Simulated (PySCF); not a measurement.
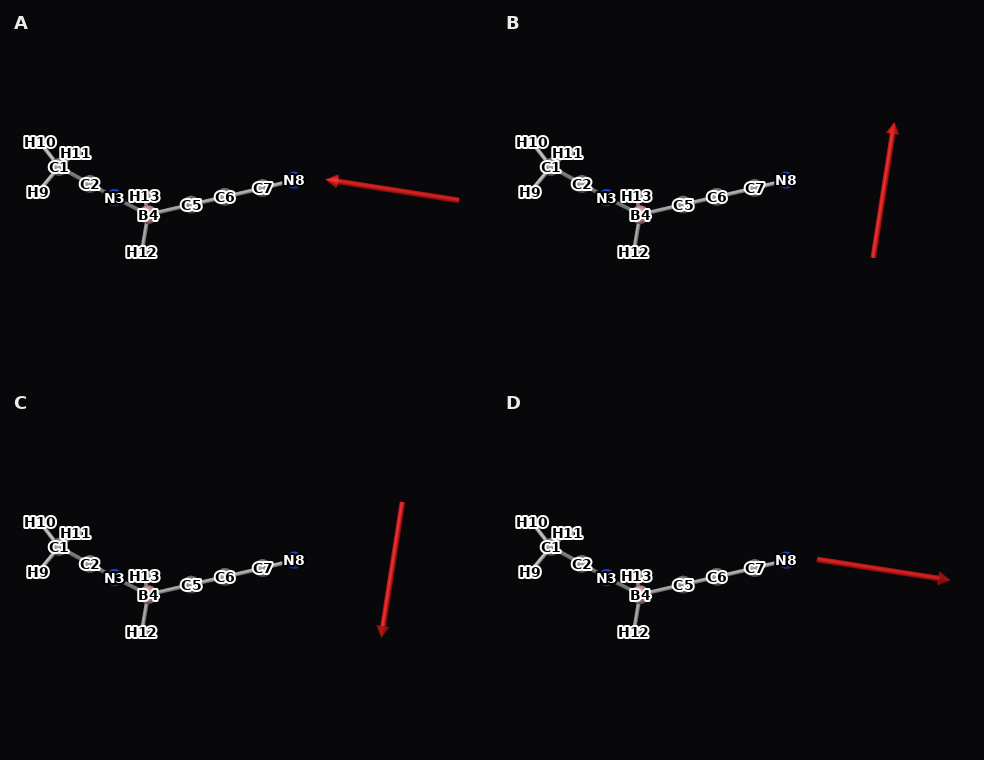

The same molecule four times, each with an arrow. The geometry was computed by an optimisation with GFN2-xTB. No frequency run is at hand to confirm it as a minimum. Method: B3LYP/def2-SVPD, gas phase (PySCF 2.14.0).

Which arrow points along the dipole moment, from the negative to the positive end?

Answer. A. The dipole moment is 10.83 D; it points from the side of N8 to the side of H9, H10 (the outermost atoms at the two ends).

The geometry is semi-empirical. Around B such bond lengths and angles can be off by a tenth of an ångström or more and by several degrees, and values that hang on the shape move with them.

Run time: the TDDFT B3LYP/def2-SVPD run behind this (13 atoms in its input) needed 53 s of wall time on one thread of Intel Xeon Platinum 8259CL, with a peak memory of 0.76 GiB. The host was shared with other jobs.
